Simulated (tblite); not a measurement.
Geometry relaxation, with input and output: C8H10OSi (part 1 of 4)

C8H10OSi, computed with GFN2-xTB geometry optimisation, gas phase (tblite 0.8.0).

It belongs to a series of runs on one base structure; here: H on C replaced by 2-furyl.

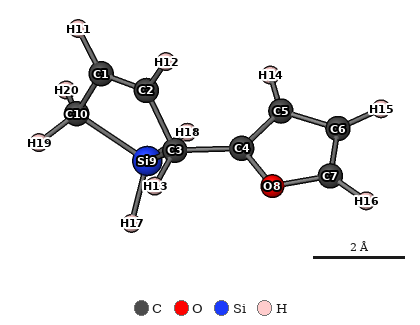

*The structure as given in the input (ball-and-stick view, seen at a tilt; atoms are numbered from 1 in the order of the input).*

Bond lengths as drawn: C–C 1.28 to 1.49 Å, C–H 1.09 to 1.13 Å, C–O 1.30 to 1.32 Å, C–Si 1.88 to 1.90 Å and H–Si 1.46 Å.

## Input
```
{"job": {"kind": "relax", "xc": "GFN2-xTB", "basis": "xTB"}, "charge": 0, "multiplicity": 1}
C     -2.300400     0.102700    -0.748100
C     -1.170700     0.695100    -0.747200
C     -0.340600     0.666100     0.491200
C      1.101700     0.492800     0.201800
C      1.705100    -0.519100    -0.511600
C      3.061400    -0.208200    -0.461600
C      3.210800     0.959700     0.293900
O      2.017700     1.325500     0.671500
Si    -1.105500    -0.842700     1.310000
C     -2.790300    -0.578100     0.471100
H     -2.963400     0.099500    -1.668800
H     -0.772400     1.219600    -1.646500
H     -0.540600     1.575200     1.117300
H      1.239200    -1.355200    -1.026400
H      3.870100    -0.777600    -0.926900
H      4.152400     1.466600     0.546200
H     -1.220600    -0.714400     2.755100
H     -0.487700    -2.087500     0.857000
H     -3.438900     0.062300     1.099900
H     -3.232400    -1.571600     0.280400
```

The first line tells a small driver script what to run in tblite; the rest is the geometry in Å.

Run as:
```bash
OMP_NUM_THREADS=1 python <driver script> task.json out
```

## Output
```
step      E/eV     max force
  0    -760.84785    4.559
  1    -761.08555    3.632
  2    -761.22568    0.572
  3    -761.26238    0.500
  4    -761.30369    0.638
  5    -761.32206    0.298
  6    -761.33174    0.204
  7    -761.34107    0.269
  8    -761.34921    0.297
  9    -761.35541    0.190
 10    -761.35946    0.159
 11    -761.36242    0.158
 12    -761.36519    0.140
 13    -761.36796    0.117
 14    -761.37044    0.114
 15    -761.37263    0.121
 16    -761.37487    0.119
 17    -761.37750    0.124
 18    -761.38025    0.107
 19    -761.38250    0.108
 20    -761.38416    0.106
 21    -761.38567    0.105
 22    -761.38762    0.102
 23    -761.39029    0.138
 24    -761.39334    0.123
 25    -761.39598    0.117
 26    -761.39784    0.107
 27    -761.39912    0.087
 28    -761.40013    0.084
 29    -761.40110    0.099
 30    -761.40197    0.079
 31    -761.40261    0.048
 32    -761.40300    0.039
 33    -761.40328    0.046
 34    -761.40357    0.043
 35    -761.40392    0.040
 36    -761.40427    0.044
 37    -761.40459    0.038
 38    -761.40488    0.038
 39    -761.40518    0.043
 40    -761.40553    0.046
 41    -761.40593    0.057
 42    -761.40642    0.066
 43    -761.40698    0.062
 44    -761.40757    0.059
 45    -761.40812    0.059
 46    -761.40868    0.070
 47    -761.40946    0.082
 48    -761.41067    0.092
 49    -761.41224    0.099
 50    -761.41365    0.085
 51    -761.41476    0.091
 52    -761.41597    0.099
 53    -761.41732    0.095
 54    -761.41890    0.110
 55    -761.42054    0.100
 56    -761.42171    0.120
 57    -761.42360    0.123
 58    -761.42516    0.113
 59    -761.42654    0.108
 60    -761.42787    0.108
 61    -761.42923    0.102
 62    -761.43041    0.094
 63    -761.43102    0.094
 64    -761.43217    0.056
 65    -761.43296    0.063
 66    -761.43371    0.063
 67    -761.43414    0.052
 68    -761.43456    0.038
 69    -761.43492    0.041
 70    -761.43528    0.038
 71    -761.43565    0.038
 72    -761.43604    0.045
 73    -761.43634    0.053
 74    -761.43659    0.045
 75    -761.43680    0.040
 76    -761.43703    0.034
 77    -761.43724    0.034
 78    -761.43744    0.033
 79    -761.43760    0.037
 80    -761.43775    0.034
 81    -761.43794    0.042
 82    -761.43817    0.054
 83    -761.43840    0.048
 84    -761.43862    0.037
 85    -761.43881    0.034
 86    -761.43902    0.039
 87    -761.43930    0.041
 88    -761.43954    0.040
 89    -761.43983    0.044
 90    -761.44012    0.046
 91    -761.44039    0.035
 92    -761.44055    0.045
 93    -761.44080    0.025
 94    -761.44097    0.025
 95    -761.44108    0.025
 96    -761.44117    0.023
 97    -761.44128    0.022
 98    -761.44137    0.017
 99    -761.44144    0.014
100    -761.44148    0.011
101    -761.44150    0.010
```

## Trajectory as extended XYZ (Å, eV, eV/Å), 41 of the 102 frames kept, from step=0 to step=101
```
20
Properties=species:S:1:pos:R:3:forces:R:3 step=0 energy=-760.84785
C    -2.3004    0.1027   -0.7481   -4.0080  -1.0980  -1.8750
C    -1.1707    0.6951   -0.7472    2.9040   2.0980  -1.2650
C    -0.3406    0.6661    0.4912    0.2730   0.7050   0.5140
C     1.1017    0.4928    0.2018   -0.5960  -0.6160  -0.3020
C     1.7051   -0.5191   -0.5116   -0.4080   0.1080  -0.0790
C     3.0614   -0.2082   -0.4616    1.8130   0.3680   0.0620
C     3.2108    0.9597    0.2939    1.5790  -2.2180  -1.5370
O     2.0177    1.3255    0.6715   -1.0360   1.8240   1.2190
Si   -1.1055   -0.8427    1.3100   -0.2590  -0.5940   0.9710
C    -2.7903   -0.5781    0.4711    0.3270  -0.6740   0.7840
H    -2.9634    0.0995   -1.6688    0.7200   0.0200   1.0900
H    -0.7724    1.2196   -1.6465   -0.2800  -0.3720   0.7880
H    -0.5406    1.5752    1.1173    0.4250  -0.4820  -0.5750
H     1.2392   -1.3552   -1.0264    0.1910   0.4870   0.2860
H     3.8701   -0.7776   -0.9269   -0.4300   0.3580   0.2850
H     4.1524    1.4666    0.5462   -1.0630  -0.1230   0.0040
H    -1.2206   -0.7144    2.7551    0.1300  -0.0750   0.2130
H    -0.4877   -2.0875    0.8570    0.0300   0.0040   0.0660
H    -3.4389    0.0623    1.0999    0.0380  -0.4900  -0.5920
H    -3.2324   -1.5716    0.2804   -0.3480   0.7690  -0.0560
20
Properties=species:S:1:pos:R:3:forces:R:3 step=3 energy=-761.26238
C    -2.3334    0.1052   -0.7750   -0.4780  -0.1460  -0.0250
C    -1.1647    0.7124   -0.7675    0.3150   0.2950  -0.0740
C    -0.3405    0.6725    0.4950   -0.0860  -0.1700  -0.1170
C     1.0950    0.4874    0.2018    0.0670   0.0900   0.0370
C     1.7070   -0.5073   -0.5114    0.0060   0.1320  -0.0170
C     3.0885   -0.2098   -0.4652    0.1090  -0.0580  -0.0530
C     3.2290    0.9235    0.2717   -0.0580  -0.1890  -0.0700
O     2.0151    1.3518    0.6858    0.0910   0.0050  -0.0390
Si   -1.1108   -0.8568    1.3368    0.0300  -0.0790   0.2860
C    -2.7761   -0.5920    0.4824    0.1810  -0.0470  -0.1200
H    -2.9595    0.0989   -1.6554   -0.1170  -0.0170   0.0670
H    -0.7718    1.2193   -1.6378    0.0240   0.0620   0.0740
H    -0.5239    1.5675    1.1020    0.2630  -0.0010  -0.2070
H     1.2446   -1.3394   -1.0176    0.0630   0.2590   0.1320
H     3.8689   -0.7740   -0.9243    0.1650  -0.0780  -0.0660
H     4.1194    1.4634    0.5466   -0.3160   0.0470   0.0530
H    -1.2155   -0.7176    2.7708    0.0960  -0.0650   0.4030
H    -0.4859   -2.0884    0.8606    0.0440  -0.0330   0.1040
H    -3.4398    0.0443    1.0802   -0.0420  -0.2440  -0.2770
H    -3.2510   -1.5503    0.2785   -0.3540   0.2360  -0.0910
20
Properties=species:S:1:pos:R:3:forces:R:3 step=5 energy=-761.32206
C    -2.3422    0.1104   -0.7774   -0.1270  -0.1170  -0.0850
C    -1.1723    0.7201   -0.7735    0.2840   0.0840   0.0290
C    -0.3459    0.6598    0.4864    0.1520   0.0000   0.0700
C     1.0985    0.4947    0.2060   -0.0170  -0.0940  -0.1570
C     1.7136   -0.4921   -0.5119   -0.0660  -0.0790  -0.0560
C     3.0962   -0.2198   -0.4728    0.0990   0.0910   0.0290
C     3.2254    0.9101    0.2679    0.0850  -0.0600  -0.0580
O     2.0266    1.3530    0.6822   -0.2360   0.0230   0.0670
Si   -1.1100   -0.8650    1.3642    0.0200   0.0740   0.0450
C    -2.7599   -0.5992    0.4752   -0.1560  -0.0780  -0.0460
H    -2.9730    0.0972   -1.6529   -0.1350   0.0120   0.0570
H    -0.7669    1.2278   -1.6353   -0.0240   0.0940   0.0240
H    -0.4992    1.5666    1.0830    0.0910  -0.0010  -0.1160
H     1.2491   -1.3176   -1.0066   -0.1120  -0.0180  -0.0490
H     3.8829   -0.7802   -0.9296    0.0550  -0.0530  -0.0360
H     4.0881    1.4666    0.5509    0.1630   0.1870   0.1130
H    -1.2065   -0.7237    2.8064    0.0800  -0.0600   0.1980
H    -0.4819   -2.0913    0.8702    0.0320  -0.0200   0.1590
H    -3.4439    0.0217    1.0549   -0.0500   0.0380  -0.0260
H    -3.2837   -1.5285    0.2709   -0.1390  -0.0230  -0.1620
20
Properties=species:S:1:pos:R:3:forces:R:3 step=8 energy=-761.34921
C    -2.3422    0.1078   -0.7841    0.2020   0.0420   0.0510
C    -1.1651    0.7216   -0.7738   -0.2340  -0.1810  -0.0220
C    -0.3368    0.6510    0.4861   -0.0720  -0.0100  -0.0540
C     1.1005    0.4893    0.1933    0.0630  -0.0780  -0.0070
C     1.7187   -0.4937   -0.5205    0.1050  -0.0610  -0.0670
C     3.1066   -0.2187   -0.4760    0.0240  -0.0310  -0.0420
C     3.2301    0.9092    0.2681   -0.0100   0.2010   0.1210
O     2.0184    1.3495    0.6818    0.1510  -0.0940  -0.0800
Si   -1.1121   -0.8615    1.3848   -0.1400   0.0030   0.0050
C    -2.7655   -0.6099    0.4661   -0.0150   0.0110   0.0140
H    -2.9958    0.0990   -1.6455    0.0180   0.0610   0.0590
H    -0.7665    1.2447   -1.6308   -0.0250   0.0530   0.0580
H    -0.4748    1.5692    1.0618    0.0370   0.0650   0.0170
H     1.2371   -1.3112   -1.0093   -0.0370  -0.0860  -0.1080
H     3.8945   -0.7875   -0.9350   -0.0860   0.0920   0.0680
H     4.0850    1.4864    0.5646   -0.0450  -0.0240   0.0010
H    -1.1915   -0.7346    2.8441    0.0550  -0.0360  -0.1070
H    -0.4764   -2.0937    0.8970   -0.0100   0.0550   0.1870
H    -3.4526    0.0154    1.0388   -0.0180   0.0720   0.0030
H    -3.3169   -1.5218    0.2465    0.0390  -0.0550  -0.0980
20
Properties=species:S:1:pos:R:3:forces:R:3 step=10 energy=-761.35946
C    -2.3383    0.1038   -0.7847   -0.0890  -0.0280   0.0600
C    -1.1652    0.7156   -0.7747   -0.0160   0.0000  -0.0060
C    -0.3347    0.6479    0.4843   -0.0390  -0.0230  -0.0390
C     1.1039    0.4808    0.1860    0.0120  -0.0500   0.0510
C     1.7258   -0.5009   -0.5291   -0.0010   0.0290  -0.0010
C     3.1116   -0.2140   -0.4760    0.0040  -0.0340  -0.0340
C     3.2327    0.9159    0.2714   -0.0170  -0.0330  -0.0250
O     2.0182    1.3436    0.6788    0.0240  -0.0120  -0.0200
Si   -1.1211   -0.8582    1.3911   -0.0760  -0.0070  -0.0180
C    -2.7723   -0.6137    0.4633    0.0150   0.0110   0.0190
H    -3.0033    0.1040   -1.6378    0.0570   0.0580   0.0250
H    -0.7693    1.2544   -1.6244   -0.0400   0.0040   0.0530
H    -0.4638    1.5739    1.0543    0.0350  -0.0090  -0.0200
H     1.2293   -1.3154   -1.0184    0.1240   0.0180  -0.0480
H     3.8948   -0.7856   -0.9336    0.0200   0.0720   0.0350
H     4.0865    1.4954    0.5715   -0.0960  -0.0570  -0.0180
H    -1.1820   -0.7412    2.8515    0.0190  -0.0020  -0.1040
H    -0.4749   -2.0911    0.9208   -0.0180   0.0410   0.1530
H    -3.4573    0.0197    1.0342   -0.0020  -0.0050  -0.0510
H    -3.3258   -1.5243    0.2297    0.0860   0.0290  -0.0120
20
Properties=species:S:1:pos:R:3:forces:R:3 step=13 energy=-761.36796
C    -2.3421    0.1015   -0.7795   -0.0190   0.0660  -0.0450
C    -1.1691    0.7106   -0.7742    0.0620   0.0670   0.0470
C    -0.3358    0.6421    0.4803    0.0480  -0.0150   0.0510
C     1.1055    0.4696    0.1866   -0.0610   0.0150  -0.0110
C     1.7311   -0.5035   -0.5357   -0.0490  -0.0280   0.0040
C     3.1142   -0.2131   -0.4792    0.0170  -0.0170  -0.0240
C     3.2310    0.9145    0.2694   -0.0300  -0.0210  -0.0120
O     2.0179    1.3377    0.6755   -0.1050  -0.0040   0.0520
Si   -1.1345   -0.8548    1.3933    0.0860   0.0420  -0.0120
C    -2.7766   -0.6155    0.4632   -0.0250   0.0140  -0.0210
H    -3.0042    0.1152   -1.6307   -0.0370   0.0280  -0.0490
H    -0.7770    1.2629   -1.6146   -0.0350   0.0020  -0.0290
H    -0.4509    1.5748    1.0448   -0.0020  -0.0460  -0.0220
H     1.2406   -1.3165   -1.0321    0.1010  -0.0060  -0.0400
H     3.9017   -0.7771   -0.9304    0.0970  -0.0100  -0.0400
H     4.0772    1.4960    0.5751    0.0160  -0.0070  -0.0020
H    -1.1731   -0.7456    2.8469   -0.0320   0.0490   0.0550
H    -0.4754   -2.0861    0.9589    0.0150  -0.0670   0.0560
H    -3.4629    0.0218    1.0244   -0.0630  -0.0210   0.0040
H    -3.3227   -1.5239    0.2161    0.0170  -0.0420   0.0390
20
Properties=species:S:1:pos:R:3:forces:R:3 step=15 energy=-761.37263
C    -2.3454    0.1057   -0.7787    0.0650   0.0880  -0.0390
C    -1.1694    0.7118   -0.7708   -0.0640   0.0160  -0.0090
C    -0.3343    0.6366    0.4804   -0.0020   0.0110  -0.0040
C     1.1035    0.4623    0.1858   -0.0050   0.0060  -0.0430
C     1.7326   -0.5051   -0.5390    0.0500  -0.0830  -0.0470
C     3.1165   -0.2143   -0.4836    0.0330   0.0330   0.0120
C     3.2268    0.9120    0.2675   -0.0220   0.0470   0.0470
O     2.0117    1.3327    0.6765    0.0130  -0.0490   0.0170
Si   -1.1378   -0.8503    1.3953    0.0430  -0.0190   0.0440
C    -2.7801   -0.6156    0.4613    0.0090   0.0250  -0.0260
H    -3.0079    0.1253   -1.6297   -0.0330   0.0320  -0.0410
H    -0.7846    1.2694   -1.6100    0.0040   0.0180  -0.0470
H    -0.4413    1.5723    1.0366   -0.0240   0.0120   0.0540
H     1.2560   -1.3177   -1.0448    0.0120  -0.0610  -0.0520
H     3.9140   -0.7718   -0.9313   -0.0080   0.0210  -0.0180
H     4.0703    1.4956    0.5773    0.0210  -0.0060  -0.0050
H    -1.1694   -0.7448    2.8487   -0.0540   0.0790   0.0740
H    -0.4745   -2.0879    0.9899    0.0180  -0.0810   0.0070
H    -3.4717    0.0204    1.0170   -0.0630  -0.0360   0.0280
H    -3.3201   -1.5259    0.2098    0.0060  -0.0530   0.0480
20
Properties=species:S:1:pos:R:3:forces:R:3 step=18 energy=-761.38025
C    -2.3504    0.1204   -0.7818   -0.0730  -0.0580   0.0470
C    -1.1729    0.7208   -0.7685   -0.0380   0.0160  -0.0680
C    -0.3330    0.6315    0.4791   -0.0350   0.0030  -0.0780
C     1.1017    0.4481    0.1765    0.0350  -0.0510  -0.0250
C     1.7409   -0.5160   -0.5486    0.0480   0.0100  -0.0500
C     3.1231   -0.2112   -0.4877    0.0010   0.0150   0.0190
C     3.2198    0.9122    0.2704    0.0660  -0.0260   0.0220
O     2.0020    1.3186    0.6809    0.0540  -0.0340  -0.0440
Si   -1.1377   -0.8476    1.4027   -0.0840  -0.0550   0.0310
C    -2.7838   -0.6120    0.4563    0.0400  -0.0280   0.0370
H    -3.0153    0.1462   -1.6339    0.0170   0.0360   0.0360
H    -0.7952    1.2805   -1.6101    0.0460   0.0300  -0.0070
H    -0.4328    1.5690    1.0348    0.0090  -0.0130   0.0580
H     1.2828   -1.3298   -1.0719   -0.0160  -0.0100   0.0050
H     3.9302   -0.7589   -0.9351   -0.0660   0.0520   0.0050
H     4.0645    1.4936    0.5795    0.0060   0.0320   0.0280
H    -1.1746   -0.7287    2.8593   -0.0600   0.0890   0.0000
H    -0.4717   -2.1022    1.0357   -0.0330   0.0200  -0.0070
H    -3.4927    0.0117    1.0106    0.0380  -0.0780  -0.0130
H    -3.3101   -1.5356    0.2100    0.0460   0.0490   0.0030
20
Properties=species:S:1:pos:R:3:forces:R:3 step=20 energy=-761.38416
C    -2.3558    0.1259   -0.7812   -0.0320  -0.0420   0.0240
C    -1.1783    0.7262   -0.7715    0.0370   0.0060  -0.0020
C    -0.3341    0.6289    0.4738    0.0120  -0.0410  -0.0140
C     1.1025    0.4380    0.1696   -0.0120  -0.0030   0.0010
C     1.7482   -0.5218   -0.5574   -0.0350   0.0470  -0.0170
C     3.1273   -0.2085   -0.4888    0.0000  -0.0250  -0.0130
C     3.2201    0.9110    0.2739    0.0410  -0.0430   0.0000
O     2.0002    1.3088    0.6807   -0.0180   0.0100  -0.0150
Si   -1.1420   -0.8494    1.4090   -0.0150   0.0340  -0.0170
C    -2.7831   -0.6119    0.4558    0.0110  -0.0360   0.0210
H    -3.0189    0.1596   -1.6342   -0.0190   0.0100   0.0530
H    -0.7976    1.2884   -1.6114    0.0110   0.0100   0.0150
H    -0.4280    1.5657    1.0380    0.0290  -0.0860  -0.0140
H     1.2958   -1.3372   -1.0858    0.0050   0.0290   0.0280
H     3.9346   -0.7489   -0.9374    0.0230  -0.0070  -0.0370
H     4.0624    1.4949    0.5827    0.0130   0.0420   0.0450
H    -1.1823   -0.7131    2.8657   -0.0620   0.0800  -0.0320
H    -0.4725   -2.1091    1.0586   -0.0560   0.0520  -0.0040
H    -3.5017    0.0016    1.0073    0.0420  -0.0400   0.0170
H    -3.3019   -1.5385    0.2107    0.0240   0.0030  -0.0400
```

Time and hardware: the GFN2-xTB geometry optimisation behind this (20 atoms in its input) took 1.6 s of wall time on one thread of Intel Xeon Platinum 8259CL, with a peak memory of 0.18 GiB. The host was shared with other jobs.
